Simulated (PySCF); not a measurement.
## Geometry relaxation, with input and output: AlH$_{3}$

The run: geometry relaxation of AlH$_{3}$. Method and program: RKS PBE0-D4/def2-TZVP, density fitting (PySCF 2.14.0).

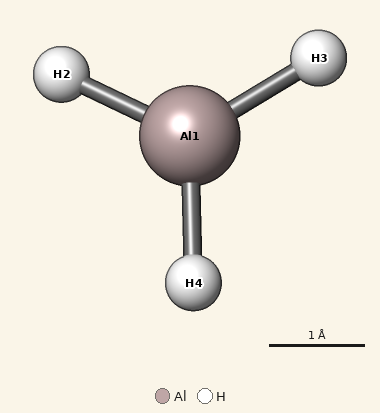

**Figure 1.** The structure as given in the input (ball-and-stick view, seen at a tilt; atoms are numbered from 1 in the order of the input). Sticks mark near contacts.

Key numbers:

```tsv
quantity	value
outcome	converged
total energy	−6641.7450 eV
largest force (length of the vector) at the end	0.001 eV/Å
hardware	4 threads of AMD EPYC, 23 GiB of memory available, shared host
wall time	4.7 s (CPU time 14 s)
peak memory	0.56 GiB
```

Input:
```python
import json, numpy as np
from pyscf import gto, scf, dft, mp, cc
EV, BOHR = 27.211386245988, 0.529177210903
mol = gto.M(atom="""
Al -0.810456 0.336770 -1.238855
H 0.098096 -0.595556 -2.147053
H -2.133263 -0.241126 -0.580346
H -0.533534 1.900447 -1.198519
""", basis="def2-tzvp", charge=0, spin=0, max_memory=7225, verbose=0)
def mean_field(mol, dm=None):
    mf = dft.RKS(mol, xc="pbe0").density_fit()
    mf.conv_tol = 1e-9; mf.grids.level = 4
    mf.kernel(dm0=dm)
    if not mf.converged: mf = mf.newton().run(mf.mo_coeff, mf.mo_occ)
    assert mf.converged
    return mf
def d4(mol):
    from pyscf.dispersion.dftd4 import DFTD4Dispersion
    real = gto.M(atom=[(mol.atom_pure_symbol(i), mol.atom_coord(i)) for i in range(4)], unit='B', charge=mol.charge, spin=None, basis='def2-svp', verbose=0)
    r = DFTD4Dispersion(real, xc="pbe0", atm=True).get_dispersion(grad=True); return r["energy"], r["gradient"]
def energy_and_gradient(mol, dm=None):
    mf = mean_field(mol, dm); e, g = d4(mol)
    return mf, (mf.e_tot + e) * EV, (mf.nuc_grad_method().kernel()[:4] + g) * EV / BOHR
out = {}
# rational-function steps on a BFGS-updated Hessian; the first Hessian (eV/A^2) comes from GFN2-xTB
H = np.load("h0.npy"); x = mol.atom_coords(unit="A").ravel(); dm = old = None; trust = 0.2; steps = []
for it in range(90):
    mol.set_geom_(x.reshape(-1, 3), unit="A"); mf, e, g = energy_and_gradient(mol, dm); g = g.ravel(); dm = mf.make_rdm1()
    print(f"relax step {it + 1}: E = {e:.6f} eV, largest force component {abs(g).max():.4f} eV/A", flush=True); steps.append([e, x.reshape(-1, 3).tolist(), (-g).reshape(-1, 3).tolist()])
    if abs(g).max() < 0.008: out['converged'] = True; break
    if old is not None:
        s, z = x - old[0], g - old[1]
        if s @ z > 1e-8: H = H + np.outer(z, z) / (s @ z) - np.outer(H @ s, H @ s) / (s @ H @ s)
        trust = max(0.03, trust / 2) if e > old[2] + 1e-4 else min(0.35, trust * 1.3)
    w, V = np.linalg.eigh(H); w = np.maximum(abs(w), 0.08); f = V.T @ g; M = np.diag(np.append(w, 0.0)); M[-1, :-1] = M[:-1, -1] = f
    dx = V @ (-f / (w - np.linalg.eigvalsh(M)[0])); big = np.linalg.norm(dx.reshape(-1, 3), axis=1).max(); dx *= min(1, trust / big)
    old = (x, g, e); x = x + dx
out.update(energy=e, forces=steps[-1][2], positions=steps[-1][1], steps=steps)
out['s2'] = mf.spin_square()[0]; out['nelec'] = mol.nelec
print(f"Total energy {out['energy']:.6f} eV, <S^2> {out['s2']:.4f}")
json.dump(out, open("out.json", "w"), default=float)
```

Launched with:
```bash
OMP_NUM_THREADS=4 python run.py
```

Output:
```
relax step 1: E = -6641.726874 eV, largest force component 0.3494 eV/A
relax step 2: E = -6641.744194 eV, largest force component 0.0700 eV/A
relax step 3: E = -6641.744959 eV, largest force component 0.0102 eV/A
relax step 4: E = -6641.744961 eV, largest force component 0.0086 eV/A
relax step 5: E = -6641.744964 eV, largest force component 0.0005 eV/A
```

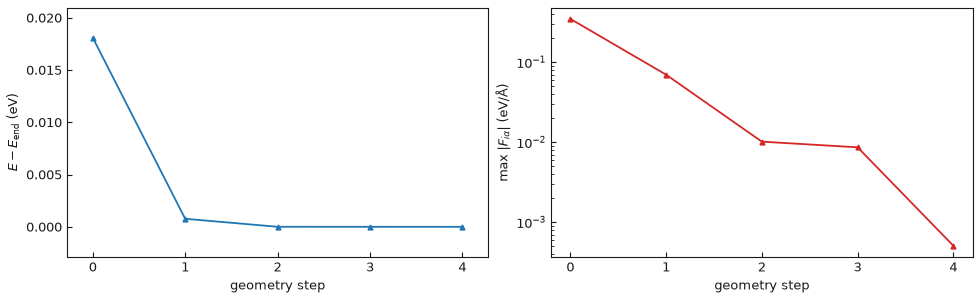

**Figure 2.** Progress of the relaxation, step by step (the first geometry is step 0 here and step 1 in the log).

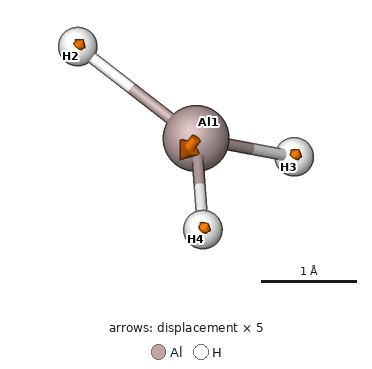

**Figure 3.** The starting structure with the displacements as orange arrows, magnified 5 times (ball-and-stick view, seen at a tilt). The two geometries are laid on each other by the best rigid fit. Al1 moves most after the best rigid fit: 0.064 Å. Largest moves by element: Al 0.064 Å, H 0.021 Å. After 4 geometry steps the energy has fallen by 0.018 eV. The largest force component goes from 0.35 to 0.00051 eV/Å. (Atoms are counted from 1 in the order of the input.)

```
Total energy -6641.744964 eV, <S^2> 0.0000
```

Trajectory as extended XYZ (Å, eV, eV/Å), 5 frames, from step=1 to step=5:
```
4
Properties=species:S:1:pos:R:3:forces:R:3 step=1 energy=-6641.72687
Al   -0.8105    0.3368   -1.2389   -0.2186   0.1061  -0.3494
H     0.0981   -0.5956   -2.1471    0.0657  -0.0266   0.1230
H    -2.1333   -0.2411   -0.5803    0.0801  -0.0328   0.1115
H    -0.5335    1.9004   -1.1985    0.0728  -0.0467   0.1150
4
Properties=species:S:1:pos:R:3:forces:R:3 step=2 energy=-6641.74419
Al   -0.8375    0.3479   -1.2804   -0.0514   0.0102  -0.0700
H     0.1060   -0.6003   -2.1327    0.0140  -0.0037   0.0253
H    -2.1239   -0.2465   -0.5672    0.0214  -0.0027   0.0207
H    -0.5238    1.8995   -1.1845    0.0160  -0.0038   0.0240
4
Properties=species:S:1:pos:R:3:forces:R:3 step=3 energy=-6641.74496
Al   -0.8449    0.3499   -1.2912    0.0054   0.0090  -0.0021
H     0.1079   -0.6013   -2.1299   -0.0021   0.0020   0.0019
H    -2.1231   -0.2468   -0.5667   -0.0012  -0.0008   0.0008
H    -0.5191    1.8986   -1.1773   -0.0021  -0.0102  -0.0007
4
Properties=species:S:1:pos:R:3:forces:R:3 step=4 energy=-6641.74496
Al   -0.8448    0.3503   -1.2914   -0.0050  -0.0086   0.0020
H     0.1081   -0.6009   -2.1293    0.0009  -0.0006  -0.0009
H    -2.1210   -0.2475   -0.5635    0.0025   0.0013  -0.0015
H    -0.5218    1.8984   -1.1811    0.0016   0.0079   0.0004
4
Properties=species:S:1:pos:R:3:forces:R:3 step=5 energy=-6641.74496
Al   -0.8449    0.3501   -1.2913    0.0002   0.0005  -0.0001
H     0.1079   -0.6010   -2.1296    0.0003  -0.0003  -0.0003
H    -2.1220   -0.2472   -0.5652   -0.0005  -0.0003   0.0003
H    -0.5205    1.8984   -1.1792    0.0000   0.0001   0.0000
```
